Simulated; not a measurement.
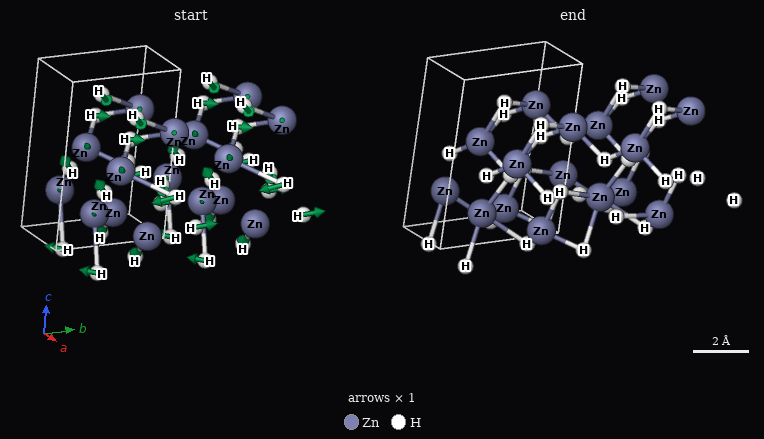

The structure of a crystal of ZnH$_{2}$ (a generated structure, set up in P1) (coarse preliminary run) before (left) and after (right) a relaxation, at one scale. The green arrows give the displacements (the part carried along by the change of the cell is left out), at their true length.

A ball-and-stick model of the cell of the calculation, reduced to other axes, repeated 2 × 2 × 1 with one cell outlined, seen slightly off an axis. Lengths and directions refer to the drawn axes.

Level of theory: DFT PBE, scalar-relativistic, plane waves, PAW.

Input
```yaml
crystal:
  lattice:
    - [0.0611810159, 2.8813140221, 2.8355549957]
    - [2.864916326, 2.8926800632, 0.0498149748]
    - [-2.8648566938, 5.7354855194, -2.8695934869]
  atoms:
    - { symbol: Zn, position: [0.7561722406, 0.7526537516, 0.7512721871] }
    - { symbol: Zn, position: [0.2607789461, 0.2672488768, 0.2384604905] }
    - { symbol: Zn, position: [0.1219285953, 0.1128549965, 0.6176607408] }
    - { symbol: Zn, position: [0.6408547058, 0.5993532172, 0.1217439155] }
    - { symbol: H, position: [0.1888166289, 0.1845166732, 0.9405546436] }
    - { symbol: H, position: [0.7032568359, 0.7076310256, 0.434376863] }
    - { symbol: H, position: [0.6706782069, 0.1713208527, 0.9337368575] }
    - { symbol: H, position: [0.1836597083, 0.6892710456, 0.4325523782] }
    - { symbol: H, position: [0.1973348994, 0.6767949812, 0.9490351797] }
    - { symbol: H, position: [0.6905867382, 0.2166216457, 0.4412613666] }
    - { symbol: H, position: [0.4145251764, 0.4618974383, 0.6939177862] }
    - { symbol: H, position: [0.9214073182, 0.9098354956, 0.1954275914] }
basis:
  ecutwfc: 420
kpoints:
  mp_grid: { grid: [6, 6, 6] }
hamiltonian:
  xc: pbe
scf:
  occupations: { method: gaussian, width: 0.2 }
  lower_state_search: "off"
output:
  forces: true
  stress: true
  eigenvalues: true
relax:
  adjacent_minimum: "off"
  f_tol: 0.025
  max_steps: 60
  cell: { stress_tol: 0.25 }
```

Command:
```bash
dft run input.yaml --threads 1 --pin off --max-ram 2048MiB --backend cpu --events-out ev --progress --plain --runs-dir out
```

Question: What changed between the two?

Answer: The run was cut off at its time limit before the relaxation converged, so the last structure is only a point on the way. Over 5 geometry steps the energy falls by 533 meV per atom. Largest force component: 0.4 eV/Å at the start, 0.74 eV/Å at the end. Pressure: −2.01 GPa at the start and 4.08 GPa at the end. The atom that moves furthest relative to the cell is H10 (0.95 Å roughly along −b). By element the largest moves are H 0.95 Å, Zn 0.25 Å. The drawn cell changes as follows: a 3.952 → 3.996 Å (+1.1 %), b 4.043 → 4.425 Å (+9.4 %), c 7.018 → 7.090 Å (+1.0 %), α 73.3° → 70.7°, β 73.8° → 72.0°; the volume changes by +9.9 %. Among the contacts that change: Zn1–H6 2.363 → 1.654 Å, Zn4–H8 2.394 → 1.756 Å, Zn1–H7 2.248 → 1.655 Å, Zn4–H9 2.287 → 1.703 Å. New bonds form: Zn1–H6 (2.36 → 1.65 Å), Zn2–H10 (2.41 → 1.88 Å), Zn2–H12 (2.25 → 1.70 Å), Zn2–H8 (2.33 → 1.81 Å). The space group stays P1 (No. 1).

The PBE cell relaxation behind this (12 atoms in its input) was stopped at its time limit after 7.3 min of wall time on one thread of Arm Neoverse V1, with a peak memory of 0.55 GiB. The host was shared with other jobs. The program was a development build.
